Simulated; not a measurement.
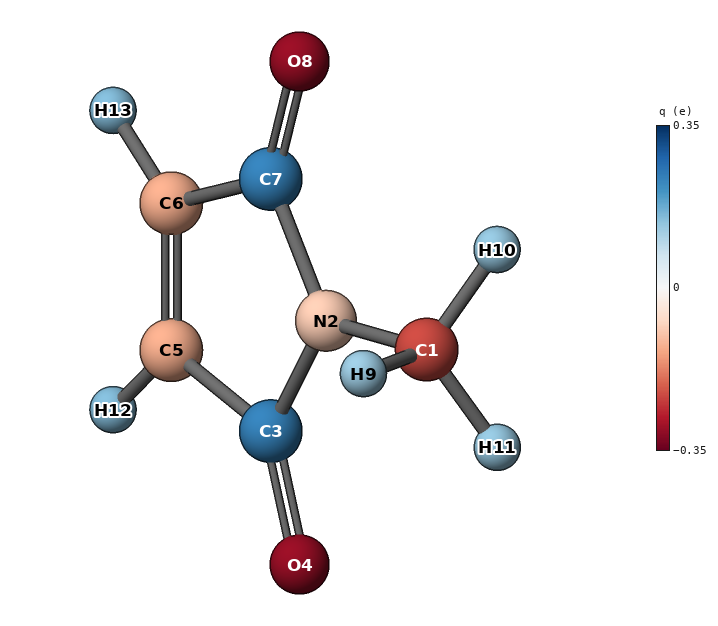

Atoms are coloured by their Mulliken charges. The computed geometry is a stationary point of PBE0-D4/def2-TZVP, a saddle point of order 1. Properties computed with RKS ωB97M-V/def2-TZVPP.

Q: Which atom carries the highest charge (most positive or least negative)?

A: C3, C7 (0.23 e).

Q: And the lowest?

A: O4, O8 (−0.30 e).

List the Mulliken charges.

| atom | value (e) |
| --- | --- |
| C1 | −0.23 |
| N2 | −0.09 |
| C3 | 0.23 |
| O4 | −0.30 |
| C5 | −0.13 |
| C6 | −0.13 |
| C7 | 0.23 |
| O8 | −0.30 |
| H9 | 0.13 |
| H10 | 0.14 |
| H11 | 0.14 |
| H12 | 0.15 |
| H13 | 0.15 |

Mulliken values depend strongly on the basis set and can even reverse the polarity of a bond.

Cost: the wB97M-V/def2-TZVPP single point behind this (13 atoms in its input) took 7.5 s of wall time on one NVIDIA H100 GPU, with 2 threads of AMD EPYC 7R13. The host and GPU were shared, so the time is rough. The program was a development build.
